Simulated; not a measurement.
## Single-point calculation of MgC8

The run: single-point calculation of MgC8 (slab, 9 atoms in the cell). Method and program: DFT PBE+D3(BJ), scalar-relativistic, plane waves, PAW, PAW set soft_1, no spin polarisation.

Figures and captions count atoms from 1; the log counts them from 0 in places.

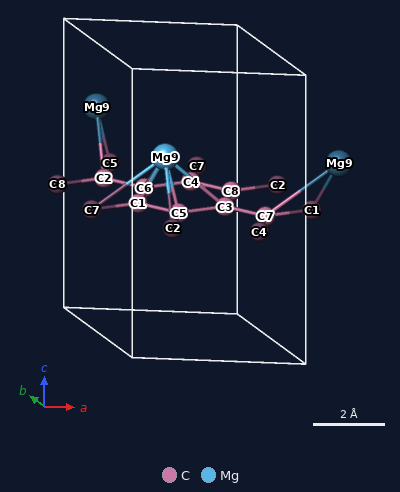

The structure as given in the input (ball-and-stick view of the cell of the calculation, with the vacuum cut short, seen slightly off an axis; neighbours outside the cell are drawn fainter; atoms are numbered from 1 in the order of the input). An atom can appear more than once, as a periodic image.

Key numbers

```tsv
quantity	value
outcome	converged
electrons treated	42
free energy	−3926.4578 eV
work function, top face	4.10 eV
work function, bottom face	3.64 eV
Fermi energy	−0.868 eV
gap on the k-point mesh	none (metallic)
work function (upper face)	4.10 eV
largest force (length of the vector)	14.925 eV/Å
hardware	1 thread of Arm Neoverse V2, 24 GiB of memory available, shared host
wall time	21 s
peak memory	0.47 GiB
```

Notes on the run: the exchange-correlation potential is rough where the density is thin.

Input
```yaml
crystal:
  lattice:
    - [4.9314011428, 1.0e-10, 0.0]
    - [-2.4657005715, 4.2707186659, 0.0]
    - [0.0, 0.0, 17.0]
  atoms:
    - { symbol: C, position: [0.1666666667, 0.3333333333, 0.2352941176] }
    - { symbol: C, position: [0.1666666667, 0.8333333333, 0.2352941176] }
    - { symbol: C, position: [0.6666666667, 0.3333333333, 0.2352941176] }
    - { symbol: C, position: [0.6666666667, 0.8333333333, 0.2352941176] }
    - { symbol: C, position: [0.3333333333, 0.1666666667, 0.2352941176] }
    - { symbol: C, position: [0.3333333333, 0.6666666667, 0.2352941176] }
    - { symbol: C, position: [0.8333333333, 0.1666666667, 0.2352941176] }
    - { symbol: C, position: [0.8333333333, 0.6666666667, 0.2352941176] }
    - { symbol: Mg, position: [0.2777777778, 0.2222222222, 0.3276470588] }
basis:
  ecutwfc: 420
kpoints:
  mp_grid: { grid: [6, 6, 1] }
hamiltonian:
  xc: pbe
  pseudopotentials: { kind: paw, paw: { folder: soft_1 } }
  dispersion: d3bj
scf:
  occupations: { method: gaussian, width: 0.1 }
output:
  forces: true
  eigenvalues: true
  write_density: true
  write_potential: true
  elf: true
  volumetric_format: npy
efield:
  axis: 3
  dipole_correction: true
  ramp_width: 0.04
```

Run as:
```bash
dft run input.yaml --threads 1 --pin off --max-ram 3072MiB --backend cpu --events-out ev --progress --plain --runs-dir out
```

What the program printed
```
Engine: dft, aarch64-unknown-linux-gnu
Pseudopotentials: kind: paw
Pseudopotential: C, paw, valence charge 4, recommended cutoff 420 eV (normal), [file]
Pseudopotential: Mg, paw, valence charge 10, recommended cutoff 420 eV (normal), [file]
Functional definition: PBE
  parameter kappa = 0.804
  parameter beta = 0.06672455060314922
  exchange = pbe_x(kappa = kappa, mu = beta*pi^2/3)
  correlation = pbe_c(beta = beta)
Crystal: 9 atoms, lattice volume = 358.031 Å³
Basis set: ecut = 420 eV, 6999 PW (Γ), exchange–correlation on 72×72×240 points (8 copies of the dense FFT grid, shifted against one another)
Bands: 30, of which v1, the nominal top of the filled ones, is band 21 counted from 1 (20 counted from 0)
Symmetry: 2 space group operations
Space group: Cm (ITA 8), of the structure as read, at distance tolerance 7.1e-5 Å
k-points: 13 of 36 (time reversal used)
Non-local potential: C, projectors of the file, l = 0: 2, l = 1: 2, l = 2: 1
Non-local potential: Mg, projectors of the file, l = 0: 3, l = 1: 2, l = 2: 1
PAW form: soft (Blöchl's): semilocal exchange-correlation on the pseudo side does not see the compensation charge
PAW one-centre angular grid: C, 110 points (default); XC on 64 Gauss nodes
PAW one-centre angular grid: Mg, 110 points (default); XC on 64 Gauss nodes
Initial density: superposition of atomic densities (neutral atoms: chi_scale 0, normalization atom)
Initial wavefunctions: pseudopotential atomic-orbital guess
Functional: x = pbe(κ = 0.804, μ = 0.2195149727645171), c = pbe(β = 0.06672455060314922)
SCF iter   1: F=—  HF=-3935.401318 eV  |F-HF|=—  |Δ(HF+E_count)|=         —  Δρ=6.47e-2  dr2=2.59e1  ethr=3.10e-3  p=0.000 e·Å  D=2.94e-6 V/Å  ΔV_dip=-0.00 eV  dr2_dipole=1.48e0  V_vac-E_F(+/−)=7.02/7.02 eV  ⟨swp⟩=9.3  Hψ=2388  notcnv=0  defer=3
efield: sawtooth ramp at fractional position 0.7615 (placed from the atoms, in the widest stretch of the axis that holds none; the zero of the levels goes with the place), width 0.0400; the density the first Hamiltonian is built on has a dipole p = 0.000 e·Å; the dipole correction subtracts the counter field D = 2.94e-6 V/Å, which shifts the + side's vacuum level by -0.00 eV against the − side's; the planar-averaged density in the ramp window peaks in size at 2.8e-6 e/Å³
preconditioner: auto → LDOS  [insulator: Δε(μ)=0.192 eV  Ē_g=14.584 eV  σ=0.100 eV  W_gap=0.62  n_scr=52 (ndim 8)  ℏωp=10.7 eV  f_vac=0.676  D(μ)=1.95/eV (n_scr^D=4)  ε∞_Penn≈1.5  β→1.0]
SCF iter   2: F=—  HF=-3944.718426 eV  |F-HF|=—  |Δ(HF+E_count)|=    9.32e0  Δρ=6.40e-2  dr2=2.64e2  ethr=3.10e-3  p=1.317 e·Å  D=6.66e-1 V/Å  ΔV_dip=-11.31 eV  dr2_dipole=1.81e2  V_vac-E_F(+/−)=-2.75/8.56 eV  ⟨swp⟩=16.1  Hψ=3278  notcnv=0  defer=29  recentre
SCF iter   3: F=—  HF=-3929.687073 eV  |F-HF|=—  |Δ(HF+E_count)|=    1.50e1  Δρ=3.91e-2  dr2=1.35e1  ethr=3.10e-3  p=0.126 e·Å  D=6.39e-2 V/Å  ΔV_dip=-1.09 eV  dr2_dipole=1.20e0  V_vac-E_F(+/−)=5.25/6.27 eV  ⟨swp⟩=9.8  Hψ=2677  notcnv=0  defer=44
SCF iter   4: F=—  HF=-3927.358650 eV  |F-HF|=—  |Δ(HF+E_count)|=    2.33e0  Δρ=1.83e-2  dr2=8.56e0  ethr=3.10e-3  p=-0.435 e·Å  D=-2.20e-1 V/Å  ΔV_dip=3.74 eV  dr2_dipole=9.25e-1  V_vac-E_F(+/−)=8.69/4.98 eV  ⟨swp⟩=7.6  Hψ=1424  notcnv=0  defer=52
SCF iter   5: F=—  HF=-3926.775398 eV  |F-HF|=—  |Δ(HF+E_count)|=   5.83e-1  Δρ=1.32e-2  dr2=4.81e0  ethr=3.10e-3  p=-0.189 e·Å  D=-9.54e-2 V/Å  ΔV_dip=1.62 eV  dr2_dipole=7.68e-1  V_vac-E_F(+/−)=5.99/4.38 eV  ⟨swp⟩=5.7  Hψ=741  notcnv=0  defer=47
SCF iter   6: F=—  HF=-3926.549608 eV  |F-HF|=—  |Δ(HF+E_count)|=   2.26e-1  Δρ=3.32e-3  dr2=2.57e-1  ethr=3.10e-3  p=0.211 e·Å  D=1.07e-1 V/Å  ΔV_dip=-1.81 eV  dr2_dipole=1.27e-4  V_vac-E_F(+/−)=1.75/3.54 eV  ⟨swp⟩=7.2  Hψ=876  notcnv=0  defer=41
SCF iter   7: F=—  HF=-3926.499464 eV  |F-HF|=—  |Δ(HF+E_count)|=   5.01e-2  Δρ=1.97e-3  dr2=1.05e-1  ethr=6.11e-4  p=0.130 e·Å  D=6.57e-2 V/Å  ΔV_dip=-1.12 eV  dr2_dipole=4.67e-4  V_vac-E_F(+/−)=2.45/3.55 eV  ⟨swp⟩=5.2  Hψ=680  notcnv=0  defer=40
SCF iter   8: F=—  HF=-3926.464562 eV  |F-HF|=—  |Δ(HF+E_count)|=   3.49e-2  Δρ=6.71e-4  dr2=1.12e-2  ethr=2.50e-4  p=0.039 e·Å  D=1.96e-2 V/Å  ΔV_dip=-0.33 eV  dr2_dipole=2.50e-3  V_vac-E_F(+/−)=3.30/3.62 eV  ⟨swp⟩=5.2  Hψ=650  notcnv=0  defer=41
SCF iter   9: F=—  HF=-3926.458825 eV  |F-HF|=—  |Δ(HF+E_count)|=   5.74e-3  Δρ=2.42e-4  dr2=3.01e-3  ethr=2.66e-5  p=-0.004 e·Å  D=-1.98e-3 V/Å  ΔV_dip=0.03 eV  dr2_dipole=2.20e-3  V_vac-E_F(+/−)=3.68/3.64 eV  ⟨swp⟩=3.0  Hψ=570  notcnv=0  defer=35
SCF iter  10: F=—  HF=-3926.457986 eV  |F-HF|=—  |Δ(HF+E_count)|=   8.39e-4  Δρ=2.62e-4  dr2=2.06e-3  ethr=7.17e-6  p=-0.047 e·Å  D=-2.39e-2 V/Å  ΔV_dip=0.41 eV  dr2_dipole=6.19e-4  V_vac-E_F(+/−)=4.06/3.65 eV  ⟨swp⟩=3.5  Hψ=619  notcnv=0  defer=34
SCF iter  11: F=—  HF=-3926.457808 eV  |F-HF|=—  |Δ(HF+E_count)|=   1.78e-4  Δρ=7.09e-5  dr2=8.55e-5  ethr=4.91e-6  p=-0.053 e·Å  D=-2.68e-2 V/Å  ΔV_dip=0.46 eV  dr2_dipole=1.81e-5  V_vac-E_F(+/−)=4.10/3.64 eV  ⟨swp⟩=1.8  Hψ=409  notcnv=0  defer=33
SCF iter  12: F=—  HF=-3926.457779 eV  |F-HF|=—  |Δ(HF+E_count)|=   2.88e-5  Δρ=2.47e-5  dr2=7.49e-6  ethr=2.04e-7  p=-0.053 e·Å  D=-2.68e-2 V/Å  ΔV_dip=0.46 eV  dr2_dipole=1.70e-6  V_vac-E_F(+/−)=4.10/3.64 eV  ⟨swp⟩=1.7  Hψ=442  notcnv=0  defer=33
SCF iter  13: F=—  HF=-3926.457781 eV  |F-HF|=—  |Δ(HF+E_count)|=   1.65e-6  Δρ=7.74e-6  dr2=3.61e-7  ethr=1.78e-8  p=-0.053 e·Å  D=-2.69e-2 V/Å  ΔV_dip=0.46 eV  dr2_dipole=2.61e-8  V_vac-E_F(+/−)=4.10/3.64 eV  ⟨swp⟩=2.8  Hψ=585  notcnv=0  defer=33
SCF iter  14: F=-3926.457781 eV  HF=-3926.457781 eV  |F-HF|=5.47e-8  |Δ(HF+E_count)|=   3.17e-7  Δρ=2.00e-6  dr2=2.59e-8  ethr=2.38e-10  p=-0.053 e·Å  D=-2.69e-2 V/Å  ΔV_dip=0.46 eV  dr2_dipole=1.42e-9  V_vac-E_F(+/−)=4.10/3.64 eV  ⟨swp⟩=28.8  Hψ=4452  notcnv=0
SCF 1 converged in 14 iterations: F = -3926.457781 eV  dr2 = 2.59e-8
  greatest PAW one-centre occupation: 1.001 electrons in one spin orbital (limit 2), on the Mg atom at site 8 (counted from 0), in its partial waves of l = 1
```

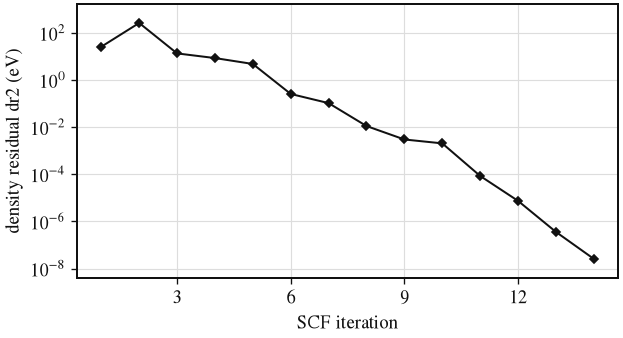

Convergence of the self-consistent field: density residual dr2 against the SCF iteration. The residual comes down, with one marked jump up, by a factor of about 10, at step 2.

```
WARN: The output density's exchange-correlation potential varies sharply where the density is thin. Do not read a vacuum level from v_tot or v_xc, or from such a field of the output density. On a cell that repeats whose density bears no net charge and no dipole along the vacuum's axis use v_es (v_loc + v_h of the components); under efield.dipole_correction with no amplitude use v_es + v_field, which holds any external_charges[].barrier, or the levels of the report's work_function block, which leave it out; under a non-zero efield.amplitude the vacuum is tilted and has no level; on a cell that repeats and bears such a dipole with no correction it is tilted too, and efield.dipole_correction with no amplitude gives each side of its ramp a level where efield: is served; in a cell that repeats whose density bears a net charge (total_charge, or a fill off its count) it is curved and has none; of a slab under crystal.periodic whose density bears no net charge use v_es, which has a level on each side, short of where the two are joined; of another it falls or rises all the way out and has none; of a slab beside external_charges read slab_vacuum_level instead, which it has where they leave it neutral. The grid or the basis barely resolves most such structure, and the values can differ between equally converged runs; as a rule a tighter scf.convergence.dr2_threshold does not remove it. Where the density itself ripples (under the LDA too) a higher basis.ecutwfc lessens it. The files hold the spikes' plane waves up to the density's cutoff. Files: v_tot_of_output_density and the like, and their columns of v_z.tsv (output.write_potential); v_xc_of_output_density and the like, and their columns of v_comp_z.tsv (output.write_potential_components). Measured: with its Gaussian average of σ = 0.25 Å subtracted twice, the exchange-correlation potential is over 0.1 eV at 1492 of the grid points where the equally averaged density (valence and model cores) is under 1e-3 e/Å³, and 0.442 eV at the most among them, at an averaged density of 7.5e-8 e/Å³. The input density's (outcome.potential() and, of a run that writes arrays, v_tot and v_xc) is over 0.1 eV, so measured, at 193 points of its own thin density, 0.225 eV at the most. See output.write_potential in the manual, Limitations
SCF converged after 14 iterations
Free energy (F): -3926.457781 eV
Harris-Foulkes:  -3926.457781 eV  (|F-HF|=5.47e-8)
Internal energy: -3926.441891 eV  (E = F + TS)
E sigma→0 (E₀):  -3926.449836 eV
Entropy (-TS):   -0.015890 eV (-1.766 meV/atom)
Fermi energy:    -0.867660 eV
Dipole field:    D = -0.026964 V/Å  (p = -0.053350 e·Å, saw-weighted, corrected)
Work function:   Φ+ = 4.0996 eV   Φ− = 3.6413 eV
Levels:          The Fermi level and band energies are counted from a zero that moves with the ramp; work functions are not
--- Per-component energies (eV) ---
  E_band       = -789.977509
  E_kinetic    = 794.186218
  E_local      = -17862.260206  (includes V_loc(G=0)·N_el)
  E_nonlocal   = 383.874709
  E_hartree    = 8249.803362
  E_xc         = -405.555423
  E_vxc        = -501.392363  (∫ρ·V_xc dr)
  E_paw        = -1101.001167  (= ΣΔE_a)
  E_vpaw       = -103.531042  (= ΣTr[D̂ρ^β])
  E_aug_tail   = -0.000014  (compensation charges beyond the density's cutoff)
  E_efield     = 0.000719  (sawtooth field / dipole correction)
  E_vefield    = -0.464223  (∫n·V_field dr)
  E_ewald      = 6015.349946
  E_disp       = -0.840036  (pairwise vdW)
  E_smearing   = -0.015890  (= −TS)
  E_closure    = 0.000000  (closes the sum)
  Σ components = -3926.457781   (vs F -3926.457781, Δ=0.00e0)
--- Forces (eV/Å), atoms counted from 1 ---
  atom   1  C     -2.35033596     1.35696710    -3.82214950
  atom   2  C     -0.31650433    -0.31062343    -0.05737066
  atom   3  C      0.11075562     0.42941251    -0.05737066
  atom   4  C     -0.30978479     0.17885433    -0.27984999
  atom   5  C      2.99344399    -1.72826569   -10.67014512
  atom   6  C      0.55091195     0.24661339     0.03185271
  atom   7  C      0.06188251    -0.60041044     0.03185271
  atom   8  C      0.09453849    -0.05458182    -0.07100711
  atom   9  Mg    -0.83490556     0.48203295    14.89431264
  max |Σ_I F_I| component: 1.25e-4 eV/Å
--- Band table (eV; the first three rows and the last of 13) ---
  k-point 0: bands = ["-78.1506", "-45.0622", "-44.8730", "-44.8596", "-21.6976", "-16.6938", "-16.4167", "-16.2295", "-15.4690", "-15.3349", "-15.1747", "-9.9958", "-8.5553", "-8.4890", "-8.4053", "-5.1039", "-5.0314", "-4.8489", "-4.7327", "-4.4177", "-1.6392", "-0.9249", "-0.8345", "-0.5291", "2.0389", "2.6625", "3.7796", "4.3541", "4.8936", "4.9290"]
  k-point 1: bands = ["-78.1506", "-45.0622", "-44.8730", "-44.8596", "-21.5366", "-17.7477", "-16.7877", "-16.7695", "-14.7862", "-14.6617", "-13.7799", "-9.8013", "-9.0189", "-8.9351", "-8.3270", "-5.7578", "-5.4979", "-5.4063", "-4.9017", "-4.6435", "-1.4478", "-0.5744", "-0.3454", "0.3126", "2.2583", "2.8842", "3.7202", "4.0512", "4.5965", "4.7036"]
  k-point 2: bands = ["-78.1506", "-45.0622", "-44.8730", "-44.8597", "-21.0610", "-19.0910", "-17.2244", "-17.1929", "-13.5982", "-13.4895", "-11.7103", "-10.1898", "-10.0814", "-9.2291", "-7.8696", "-7.3873", "-6.9114", "-6.1874", "-5.0970", "-4.8647", "-0.9181", "0.0648", "0.2751", "1.8429", "2.6757", "2.9487", "3.5682", "4.1690", "4.6693", "5.0796"]
  k-point 12: bands = ["-78.1506", "-45.0622", "-44.8730", "-44.8597", "-20.4438", "-20.0199", "-17.3993", "-17.3025", "-12.6241", "-12.6036", "-11.2649", "-11.0290", "-9.5358", "-9.4553", "-8.4560", "-8.0599", "-7.1832", "-6.9556", "-5.0657", "-4.9064", "-0.4500", "0.1550", "0.5572", "1.2220", "3.7628", "3.9501", "4.0812", "4.4994", "4.7711", "4.8763"]
```

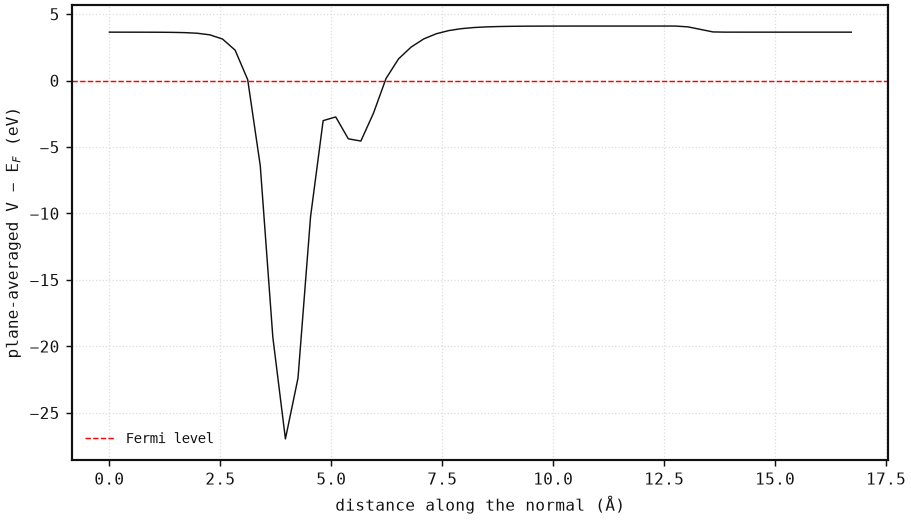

Plane average of the electrostatic potential energy of an electron across the cell, from the Fermi level. The vacuum level lies 4.10 eV above the Fermi level on the upper side and 3.64 eV on the lower.

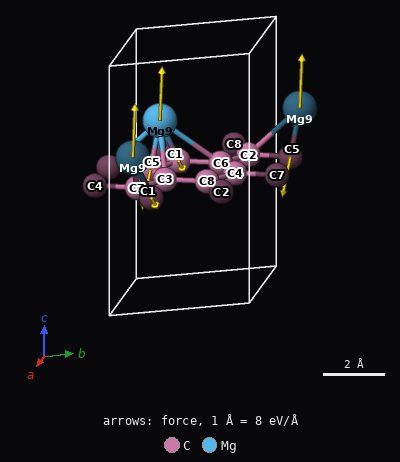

Forces on the atoms as yellow arrows (ball-and-stick view of the cell of the calculation, with the vacuum cut short, seen slightly off an axis; neighbours outside the cell are drawn fainter; atoms are numbered from 1 in the order of the input); the smallest are left out. The largest act on Mg9 (14.93 eV/Å); C5 (11.22 eV/Å); C1 (4.69 eV/Å). The geometry is not a stationary point of this energy.

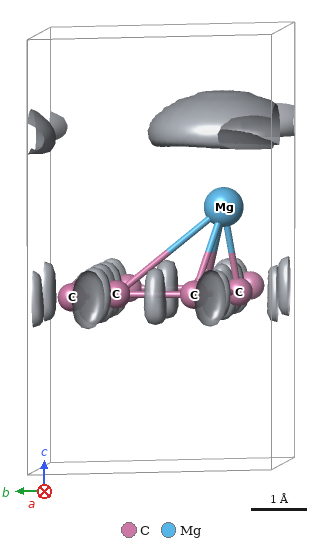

Isosurface of the ELF at 0.85 (grey), seen at an oblique angle. Core shells and regions of very low density are left out. Sticks mark near contacts. Mg–C (1.64 Å): the ELF is about 0.40 at the midpoint (a polar contact without a shared pair, in a metal). The fields are those of the smooth PAW valence density.

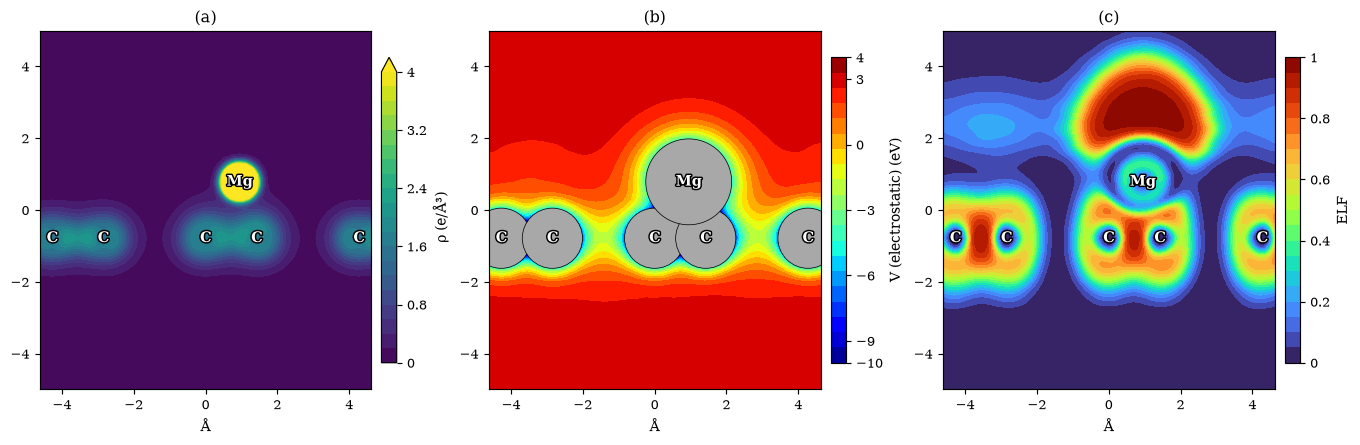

(a) valence electron density; (b) electrostatic potential (local pseudopotential plus Hartree) felt by an electron; (c) ELF on the (110) plane of the calculation cell, a cut from vacuum to vacuum. Grey discs, where drawn, cover atomic cores. C–C (1.42 Å): ρ is about 2 e/Å³ halfway, a local maximum along the line; the ELF peaks at about 0.90 between the atoms (a shared electron pair). Mg–C (1.64 Å): ρ at the midpoint is about 0.83 e/Å³; the ELF is about 0.40 at the midpoint; a polar contact without a shared pair, in a metal. Mg–C (1.83 Å): ρ at the midpoint is about 0.67 e/Å³; the ELF is about 0.40 at the midpoint (no shared pair; the contact is polar). The density dies away to nearly zero in the vacuum.
